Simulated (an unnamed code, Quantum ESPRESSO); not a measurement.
# Complex bands of BaO, rock salt type, lattice constant set to 5.525 Å, part 2 of 3

How good a tunnel barrier is BaO, rock salt type, lattice constant set to 5.525 Å?

Quantum ESPRESSO 7.5; plane-wave DFT, LDA, PseudoDojo norm-conserving pseudopotentials; cross-check by the unnamed code with PAW datasets.

So far. Step 2 (Ground state): The run needed 12 iterations to bring the estimated error under 1e-09 Ry.

## 3. Complex band structure

Level of this step: complex band structure by pwcond; plane-wave DFT, LDA, PseudoDojo norm-conserving pseudopotentials (Quantum ESPRESSO).

ikind = 0 solves one period of the crystal for all kz, real and complex, at each energy and k across. ewind and epsproj trim the two-dimensional plane-wave basis; nz1 sets the subslabs.

The input, cbs.in:

```
&inputcond
  outdir = './out'
  prefixl = 'scf'
  band_file = 'cbs'
  ikind = 0
  ewind = 4.0
  epsproj = 1e-05
  nz1 = 7
  energy0 = 7.44
  denergy = -0.24
/
4
  0.00000000 0.00000000 1.00000000
  0.50000000 0.00000000 1.00000000
  0.50000000 0.50000000 1.00000000
  0.25000000 0.00000000 1.00000000
40
```

Started as:

```sh
OMP_NUM_THREADS=1 mpirun -n 2 pwcond.x -in cbs.in > cbs.out
```

Output:

```text
[banner, memory and clock lines left out]
Program PWCOND v.7.5 starts

          URL

     ./out/scf.save/

     IMPORTANT: XC functional enforced from input :
     Exchange-correlation= PW
                           (   1   4   0   0   0   0   0)
     Any further DFT definition will be discarded
     Please, verify this is what you really want

     Check: negative core charge=   -0.000002
     Reading collected, re-writing distributed wavefunctions

===== INPUT FILE containing the left lead =====

     GEOMETRY:

     lattice parameter (alat)  =       7.3827  a.u.
     the volume                =     569.0671 (a.u.)^3
     the cross section         =      54.5045 (a.u.)^2
     l of the unit cell        =       1.4142 (alat)
     number of atoms/cell      =            4
     number of atomic types    =            2

     crystal axes: (cart. coord. in units of alat)
               a(1) = (  1.0000  0.0000  0.0000 )
               a(2) = (  0.0000  1.0000  0.0000 )
               a(3) = (  0.0000  0.0000  1.4142 )

   Cartesian axes

     site n.     atom                  positions (alat units)
          1        Ba     tau(  1)=(  0.0000  0.0000  1.4142  )
          2        O      tau(  2)=(  0.5000  0.5000  1.4142  )
          3        Ba     tau(  3)=(  0.5000  0.5000  0.7071  )
          4        O      tau(  4)=(  0.0000  0.0000  0.7071  )

     nr1s                      =           40
     nr2s                      =           40
     nr3s                      =           60
     nr1sx                     =           40
     nr2sx                     =           40
     nr3sx                     =           60
     nr1                       =           40
     nr2                       =           40
     nr3                       =           60
     nr1x                      =           40
     nr2x                      =           40
     nr3x                      =           60

 _______________________________
  Radii of nonlocal spheres:

     type       ibeta     ang. mom.          radius (alat units)
       Ba         1         0                    0.2858
       Ba         2         0                    0.2899
       Ba         3         1                    0.2574
       Ba         4         1                    0.2614
       Ba         5         2                    0.2926
       Ba         6         2                    0.2966
       O          1         0                    0.1815
       O          2         0                    0.1829
       O          3         1                    0.1951
       O          4         1                    0.1964
       O          5         2                    0.1842
----- General information -----

----- Complex band structure calculation -----

     nrx                       =           40
     nry                       =           40
     nz1                       =            7

     energy0               =         7.4E+00
     denergy               =        -2.4E-01
     nenergy               =         40
     ecut2d                =         7.2E+01
     ewind                 =         4.0E+00
     epsproj               =         1.0E-05

     number of k_|| points=    4
                       cryst. coord.
        k(    1) = (   0.0000000   0.0000000), wk =   0.2500000
        k(    2) = (   0.5000000   0.0000000), wk =   0.2500000
        k(    3) = (   0.5000000   0.5000000), wk =   0.2500000
        k(    4) = (   0.2500000   0.0000000), wk =   0.2500000
----- Information about left lead -----

     nocros                   =           31
     noins                    =           31
     norb                     =           93
     norbf                    =           93
     nrz                      =           60

      iorb      type   ibeta   ang. mom.   m       position (alat)
        1        1       1        0        1   taunew(   1)=(  0.0000  0.0000  0.0000)
        2        1       2        0        1   taunew(   2)=(  0.0000  0.0000  0.0000)
        3        1       3        1        1   taunew(   3)=(  0.0000  0.0000  0.0000)
        4        1       3        1        2   taunew(   4)=(  0.0000  0.0000  0.0000)
        5        1       3        1        3   taunew(   5)=(  0.0000  0.0000  0.0000)
        6        1       4        1        1   taunew(   6)=(  0.0000  0.0000  0.0000)
        7        1       4        1        2   taunew(   7)=(  0.0000  0.0000  0.0000)
        8        1       4        1        3   taunew(   8)=(  0.0000  0.0000  0.0000)
        9        1       5        2        1   taunew(   9)=(  0.0000  0.0000  0.0000)
       10        1       5        2        2   taunew(  10)=(  0.0000  0.0000  0.0000)
       11        1       5        2        3   taunew(  11)=(  0.0000  0.0000  0.0000)
       12        1       5        2        4   taunew(  12)=(  0.0000  0.0000  0.0000)
       13        1       5        2        5   taunew(  13)=(  0.0000  0.0000  0.0000)
       14        1       6        2        1   taunew(  14)=(  0.0000  0.0000  0.0000)
       15        1       6        2        2   taunew(  15)=(  0.0000  0.0000  0.0000)
       16        1       6        2        3   taunew(  16)=(  0.0000  0.0000  0.0000)
       17        1       6        2        4   taunew(  17)=(  0.0000  0.0000  0.0000)
       18        1       6        2        5   taunew(  18)=(  0.0000  0.0000  0.0000)
       19        2       1        0        1   taunew(  19)=(  0.5000  0.5000  0.0000)
       20        2       2        0        1   taunew(  20)=(  0.5000  0.5000  0.0000)
       21        2       3        1        1   taunew(  21)=(  0.5000  0.5000  0.0000)
       22        2       3        1        2   taunew(  22)=(  0.5000  0.5000  0.0000)
       23        2       3        1        3   taunew(  23)=(  0.5000  0.5000  0.0000)
       24        2       4        1        1   taunew(  24)=(  0.5000  0.5000  0.0000)
       25        2       4        1        2   taunew(  25)=(  0.5000  0.5000  0.0000)
       26        2       4        1        3   taunew(  26)=(  0.5000  0.5000  0.0000)
       27        2       5        2        1   taunew(  27)=(  0.5000  0.5000  0.0000)
       28        2       5        2        2   taunew(  28)=(  0.5000  0.5000  0.0000)
       29        2       5        2        3   taunew(  29)=(  0.5000  0.5000  0.0000)
       30        2       5        2        4   taunew(  30)=(  0.5000  0.5000  0.0000)
       31        2       5        2        5   taunew(  31)=(  0.5000  0.5000  0.0000)
       32        1       1        0        1   taunew(  32)=(  0.5000  0.5000  0.7071)
       33        1       2        0        1   taunew(  33)=(  0.5000  0.5000  0.7071)
       34        1       3        1        1   taunew(  34)=(  0.5000  0.5000  0.7071)
       35        1       3        1        2   taunew(  35)=(  0.5000  0.5000  0.7071)
       36        1       3        1        3   taunew(  36)=(  0.5000  0.5000  0.7071)
       37        1       4        1        1   taunew(  37)=(  0.5000  0.5000  0.7071)
       38        1       4        1        2   taunew(  38)=(  0.5000  0.5000  0.7071)
       39        1       4        1        3   taunew(  39)=(  0.5000  0.5000  0.7071)
       40        1       5        2        1   taunew(  40)=(  0.5000  0.5000  0.7071)
       41        1       5        2        2   taunew(  41)=(  0.5000  0.5000  0.7071)
       42        1       5        2        3   taunew(  42)=(  0.5000  0.5000  0.7071)
       43        1       5        2        4   taunew(  43)=(  0.5000  0.5000  0.7071)
       44        1       5        2        5   taunew(  44)=(  0.5000  0.5000  0.7071)
       45        1       6        2        1   taunew(  45)=(  0.5000  0.5000  0.7071)
       46        1       6        2        2   taunew(  46)=(  0.5000  0.5000  0.7071)
       47        1       6        2        3   taunew(  47)=(  0.5000  0.5000  0.7071)
       48        1       6        2        4   taunew(  48)=(  0.5000  0.5000  0.7071)
       49        1       6        2        5   taunew(  49)=(  0.5000  0.5000  0.7071)
       50        2       1        0        1   taunew(  50)=(  0.0000  0.0000  0.7071)
       51        2       2        0        1   taunew(  51)=(  0.0000  0.0000  0.7071)
       52        2       3        1        1   taunew(  52)=(  0.0000  0.0000  0.7071)
       53        2       3        1        2   taunew(  53)=(  0.0000  0.0000  0.7071)
       54        2       3        1        3   taunew(  54)=(  0.0000  0.0000  0.7071)
       55        2       4        1        1   taunew(  55)=(  0.0000  0.0000  0.7071)
       56        2       4        1        2   taunew(  56)=(  0.0000  0.0000  0.7071)
       57        2       4        1        3   taunew(  57)=(  0.0000  0.0000  0.7071)
       58        2       5        2        1   taunew(  58)=(  0.0000  0.0000  0.7071)
       59        2       5        2        2   taunew(  59)=(  0.0000  0.0000  0.7071)
       60        2       5        2        3   taunew(  60)=(  0.0000  0.0000  0.7071)
       61        2       5        2        4   taunew(  61)=(  0.0000  0.0000  0.7071)
       62        2       5        2        5   taunew(  62)=(  0.0000  0.0000  0.7071)
       63        1       1        0        1   taunew(  63)=(  0.0000  0.0000  1.4142)
       64        1       2        0        1   taunew(  64)=(  0.0000  0.0000  1.4142)
       65        1       3        1        1   taunew(  65)=(  0.0000  0.0000  1.4142)
       66        1       3        1        2   taunew(  66)=(  0.0000  0.0000  1.4142)
       67        1       3        1        3   taunew(  67)=(  0.0000  0.0000  1.4142)
       68        1       4        1        1   taunew(  68)=(  0.0000  0.0000  1.4142)
       69        1       4        1        2   taunew(  69)=(  0.0000  0.0000  1.4142)
       70        1       4        1        3   taunew(  70)=(  0.0000  0.0000  1.4142)
       71        1       5        2        1   taunew(  71)=(  0.0000  0.0000  1.4142)
       72        1       5        2        2   taunew(  72)=(  0.0000  0.0000  1.4142)
       73        1       5        2        3   taunew(  73)=(  0.0000  0.0000  1.4142)
       74        1       5        2        4   taunew(  74)=(  0.0000  0.0000  1.4142)
       75        1       5        2        5   taunew(  75)=(  0.0000  0.0000  1.4142)
       76        1       6        2        1   taunew(  76)=(  0.0000  0.0000  1.4142)
       77        1       6        2        2   taunew(  77)=(  0.0000  0.0000  1.4142)
       78        1       6        2        3   taunew(  78)=(  0.0000  0.0000  1.4142)
       79        1       6        2        4   taunew(  79)=(  0.0000  0.0000  1.4142)
       80        1       6        2        5   taunew(  80)=(  0.0000  0.0000  1.4142)
       81        2       1        0        1   taunew(  81)=(  0.5000  0.5000  1.4142)
       82        2       2        0        1   taunew(  82)=(  0.5000  0.5000  1.4142)
       83        2       3        1        1   taunew(  83)=(  0.5000  0.5000  1.4142)
       84        2       3        1        2   taunew(  84)=(  0.5000  0.5000  1.4142)
       85        2       3        1        3   taunew(  85)=(  0.5000  0.5000  1.4142)
       86        2       4        1        1   taunew(  86)=(  0.5000  0.5000  1.4142)
       87        2       4        1        2   taunew(  87)=(  0.5000  0.5000  1.4142)
       88        2       4        1        3   taunew(  88)=(  0.5000  0.5000  1.4142)
       89        2       5        2        1   taunew(  89)=(  0.5000  0.5000  1.4142)
       90        2       5        2        2   taunew(  90)=(  0.5000  0.5000  1.4142)
       91        2       5        2        3   taunew(  91)=(  0.5000  0.5000  1.4142)
       92        2       5        2        4   taunew(  92)=(  0.5000  0.5000  1.4142)
       93        2       5        2        5   taunew(  93)=(  0.5000  0.5000  1.4142)
 ngper, shell number =          305          43
 ngper, n2d =          305         104
---  E-Ef =    7.4400000  k =    0.0000000   0.0000000
---  ie =          1  ik =          1
 Nchannels of the left tip =            4
 Right moving states:
   k1(2pi/a)   k2(2pi/a)   E-Ef (eV)
   0.1823374   0.0000000   7.4400000
   0.3657297   0.0000000   7.4400000
  -0.4323260   0.0000000   7.4400000
  -0.4323260   0.0000000   7.4400000
 Left moving states:
   k1(2pi/a)   k2(2pi/a)   E-Ef (eV)
  -0.1823374   0.0000000   7.4400000
  -0.3657297  -0.0000000   7.4400000
   0.4323260  -0.0000000   7.4400000
   0.4323260  -0.0000000   7.4400000

---  E-Ef =    7.2000000  k =    0.0000000   0.0000000
---  ie =          2  ik =          1
 Nchannels of the left tip =            4
 Right moving states:
   k1(2pi/a)   k2(2pi/a)   E-Ef (eV)
   0.1225939   0.0000000   7.2000000
   0.2481025   0.0000000   7.2000000
  -0.4628228   0.0000000   7.2000000
  -0.4628228   0.0000000   7.2000000
 Left moving states:
   k1(2pi/a)   k2(2pi/a)   E-Ef (eV)
  -0.1225939   0.0000000   7.2000000
  -0.2481025   0.0000000   7.2000000
   0.4628228  -0.0000000   7.2000000
   0.4628228  -0.0000000   7.2000000
[... further energies and points left out ...]
---  E-Ef =   -1.6800000  k =    0.2500000   0.0000000
---  ie =         39  ik =          4
 Nchannels of the left tip =            0
 Right moving states:
   k1(2pi/a)   k2(2pi/a)   E-Ef (eV)
 Left moving states:
   k1(2pi/a)   k2(2pi/a)   E-Ef (eV)

---  E-Ef =   -1.9200000  k =    0.2500000   0.0000000
---  ie =         40  ik =          4
 Nchannels of the left tip =            0
 Right moving states:
   k1(2pi/a)   k2(2pi/a)   E-Ef (eV)
 Left moving states:
   k1(2pi/a)   k2(2pi/a)   E-Ef (eV)

Note: The following floating-point exceptions are signalling: IEEE_UNDERFLOW_FLAG IEEE_DENORMAL
Note: The following floating-point exceptions are signalling: IEEE_UNDERFLOW_FLAG IEEE_DENORMAL
```

This step gave:

| Property | Result |
| --- | --- |
| peak of the smallest κ at the zone centre | 0.247 Å⁻¹ |
| energy of the peak at the zone centre | 1.44 eV |
| peak of the smallest κ at (1/2, 0) | 0.351 Å⁻¹ |
| peak of the smallest κ at (1/2, 1/2) | 0.267 Å⁻¹ |
| peak of the smallest κ at (1/4, 0) | 0.287 Å⁻¹ |

K across = (0, 0) in the cell's reciprocal vectors; values within 0.0025 1/Å of each other count once, columns are sorted by size at each energy, a dash where no further value was kept. Table of Im kz of the slowest decaying states by energy, zero at the highest filled level of the SCF mesh:

| energy (eV) | decay 1 (Å⁻¹) | decay 2 (Å⁻¹) | decay 3 (Å⁻¹) |
| --- | --- | --- | --- |
| -0.96 | 0.602 | 0.91 | 1.30 |
| 0.00 | 0.161 | 0.343 | 0.466 |
| 0.96 | 0.239 | 0.279 | 0.519 |
| 1.92 | 0.243 | 0.352 | 0.5 |
| 2.88 | 0.177 | 0.382 | 0.427 |
| 4.08 | 0.256 | 0.379 | 0.551 |
| 5.04 | 0.172 | 0.337 | 0.409 |
| 6.00 | 0.085 | 0.265 | 0.285 |
| 6.96 | 0.049 | 0.102 | 0.271 |

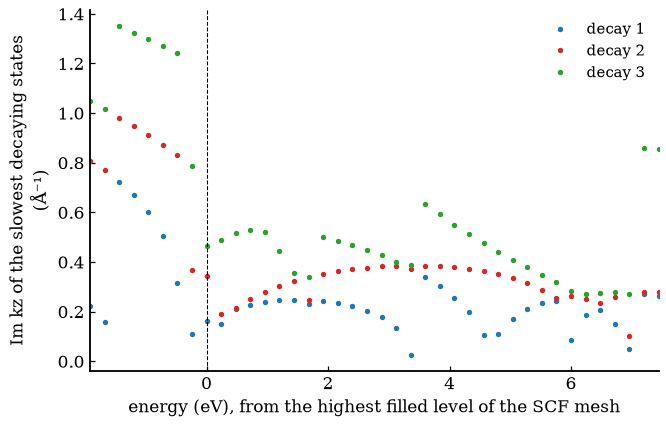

Im kz of the slowest decaying states, plotted against energy.

K across = (0, 0) in the cell's reciprocal vectors. Re kz of states that move upwards against energy, zero at the highest filled level of the SCF mesh:

| energy (eV) | channel 1 (Å⁻¹) | channel 2 (Å⁻¹) | channel 3 (Å⁻¹) | channel 4 (Å⁻¹) |
| --- | --- | --- | --- | --- |
| -0.96 | -0.384 | -0.242 | - | - |
| 0.00 | -0.0221 | - | - | - |
| 0.96 | - | - | - | - |
| 1.92 | 0.145 | - | - | - |
| 2.88 | -0.564 | - | - | - |
| 4.08 | -0.250 | 0.288 | - | - |
| 5.04 | 0.219 | 0.219 | 0.551 | - |
| 6.00 | -0.212 | 0.424 | 0.424 | - |
| 6.96 | -0.562 | -0.562 | - | - |

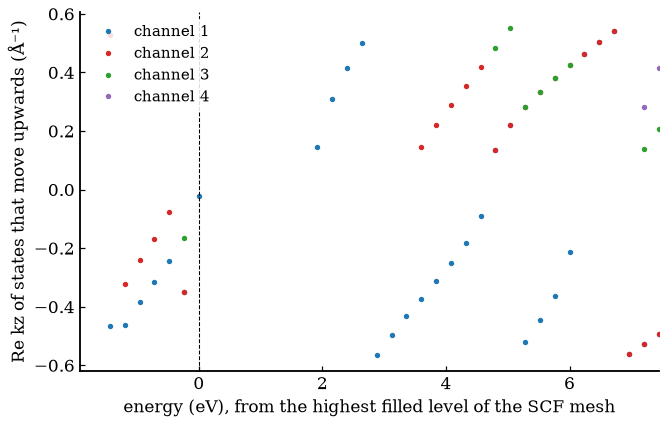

Re kz of states that move upwards, plotted against energy.

K across = (1/2, 0) in the cell's reciprocal vectors; values within 0.0025 1/Å of each other count once, columns are sorted by size at each energy, a dash where no further value was kept. Table of Im kz of the slowest decaying states by energy, zero at the highest filled level of the SCF mesh:

| energy (eV) | decay 1 (Å⁻¹) | decay 2 (Å⁻¹) | decay 3 (Å⁻¹) |
| --- | --- | --- | --- |
| -0.96 | 0.459 | 0.466 | 0.47 |
| 0.00 | 0.181 | 0.549 | 0.555 |
| 0.96 | 0.286 | 0.56 | 0.565 |
| 1.92 | 0.327 | 0.533 | 0.537 |
| 2.88 | 0.341 | 0.473 | 0.476 |
| 4.08 | 0.321 | 0.555 | - |
| 5.04 | 0.222 | 0.228 | 0.307 |
| 6.00 | 0.321 | 0.327 | 0.775 |
| 6.96 | 0.154 | 0.845 | 0.853 |

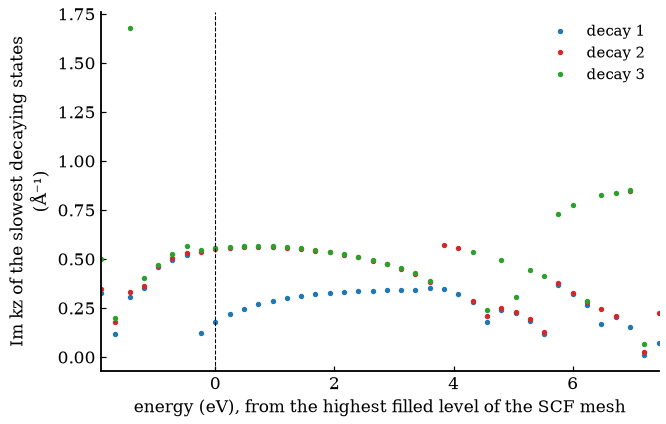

Im kz of the slowest decaying states against energy.

K across = (1/2, 1/2) in the cell's reciprocal vectors; values within 0.0025 1/Å of each other count once, columns are sorted by size at each energy, a dash where no further value was kept. Im kz of the slowest decaying states against energy, zero at the highest filled level of the SCF mesh:

| energy (eV) | decay 1 (Å⁻¹) | decay 2 (Å⁻¹) | decay 3 (Å⁻¹) |
| --- | --- | --- | --- |
| -0.96 | 0.577 | 1.74 | 1.96 |
| 0.00 | 0.132 | 0.253 | 1.65 |
| 0.96 | 0.267 | 0.278 | 0.703 |
| 1.92 | 0.329 | 0.852 | 1.45 |
| 2.88 | 0.344 | 0.932 | 1.34 |
| 4.08 | 0.326 | 0.989 | 1.20 |
| 5.04 | 0.269 | 1.02 | 1.06 |
| 6.00 | 0.036 | 0.899 | 1.05 |
| 6.96 | 0.088 | 0.701 | - |

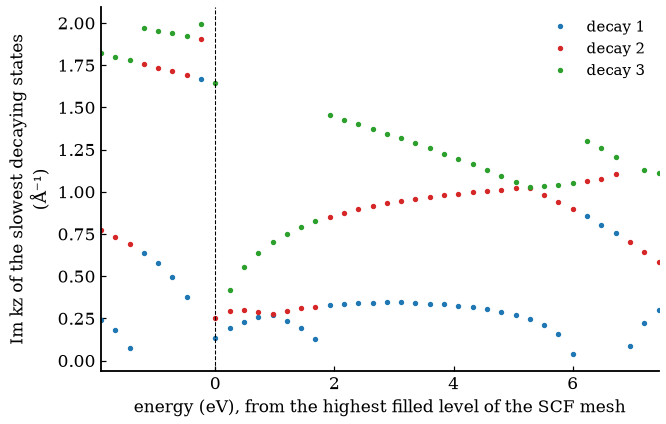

Im kz of the slowest decaying states against energy.

K across = (1/4, 0) in the cell's reciprocal vectors; values within 0.0025 1/Å of each other count once, columns are sorted by size at each energy, a dash where no further value was kept. Im kz of the slowest decaying states against energy, zero at the highest filled level of the SCF mesh:

| energy (eV) | decay 1 (Å⁻¹) | decay 2 (Å⁻¹) | decay 3 (Å⁻¹) |
| --- | --- | --- | --- |
| -0.96 | 0.055 | 0.074 | 0.169 |
| 0.00 | 0.118 | 0.18 | 0.518 |
| 0.96 | 0.264 | 0.286 | 0.523 |
| 1.92 | 0.287 | 0.349 | 0.483 |
| 2.88 | 0.277 | 0.363 | 0.402 |
| 4.08 | 0.168 | 0.355 | 0.383 |
| 5.04 | 0.124 | 0.216 | 0.359 |
| 6.00 | 0.169 | 0.301 | 0.471 |
| 6.96 | 0.108 | 0.32 | 0.486 |

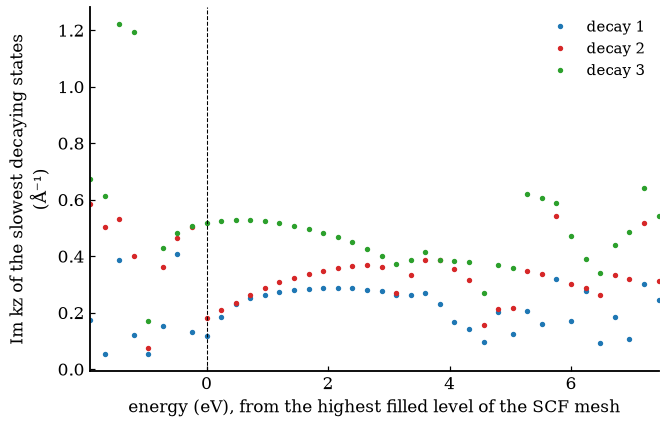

Im kz of the slowest decaying states, plotted against energy.

(Part 2 of 3 ends here.)

[Logs are printed without paths, hosts, clocks, repeated set-up lines and the standing remarks that a program may print on its own settings, such as how far it seeks lower states.]

[Hosts, paths, dates, database ids (printed as entryN), source tags and the programs' standing remarks are cut or masked in the printed files.]

[Maps of the electrostatic potential energy from the unnamed code leave out the sawtooth potential of an applied field or a dipole correction, so their vacuum need not be flat; planar profiles and work functions include it.]
